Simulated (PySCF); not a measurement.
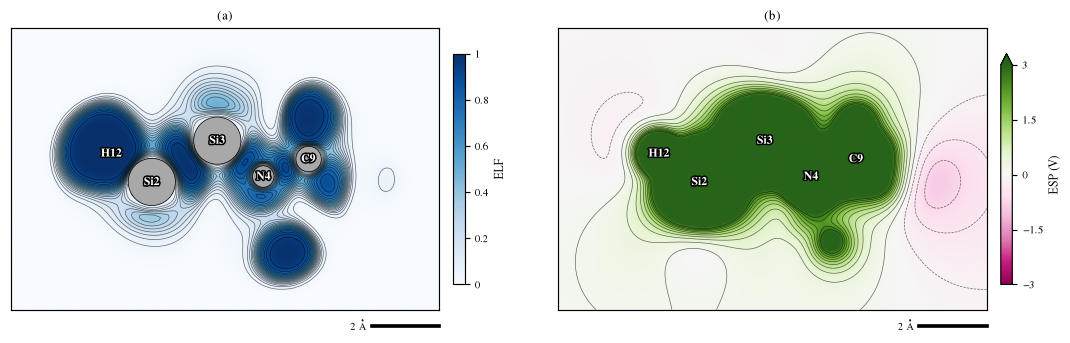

*C$_{4}$H$_{13}$FN$_{2}$Si$_{2}$. (a) electron localisation function; (b) electrostatic potential on the plane of atoms Si3, Si2 and H12. Grey discs cover the atomic cores in the ELF map.*

Geometry: GFN2-xTB.

Computed with PBE0/pcSseg-1, SCF density, gas phase, non-relativistic in PySCF 2.14.0.

```xyz
22

N     3.5243   -0.4848    0.7080
Si    2.7478   -0.0842   -0.7766
Si    0.9068    1.1899   -0.2781
N    -0.2900    0.2078    0.4943
C    -0.7050   -1.0708   -0.0386
C    -1.9990   -0.7616   -0.8042
C    -2.6197    0.3785    0.0113
F    -3.7292   -0.0627    0.7054
C    -1.5095    0.7956    0.9961
H     4.4093   -0.9658    0.6946
H     2.9700   -0.8093    1.4836
H     3.7701    0.6656   -1.5124
H     2.4618   -1.2662   -1.6250
H     0.3999    1.8801   -1.4884
H     1.0973    2.2606    0.7083
H    -0.9225   -1.7534    0.7935
H     0.0656   -1.5129   -0.6665
H    -1.7665   -0.4182   -1.8115
H    -2.6764   -1.6113   -0.8611
H    -2.9729    1.2059   -0.6112
H    -1.7555    0.3636    1.9750
H    -1.4170    1.8732    1.1009
```

Q: What do the fields say about this system?

A: The section cuts through Si, N, C and H sites.
C–N (1.44 Å): the ELF peaks at about 0.90 between the atoms (localised, covalent bonding).
Si–N (1.73 Å): the ELF peaks at about 0.90 between the atoms, as expected for a polar covalent bond.
Si–Si (2.29 Å): the ELF peaks at about 1 between the atoms, as expected for a covalent bond.
Outside the dense part of the molecule the potential is most negative (−0.9 V) near F8, which lies off the plane.

Cost: the PBE0/pcSseg-1 NMR shielding run behind this (22 atoms in its input) needed 73 s of wall time on one thread of Arm Neoverse V1, with a peak memory of 1 GiB. The host was shared with other jobs.
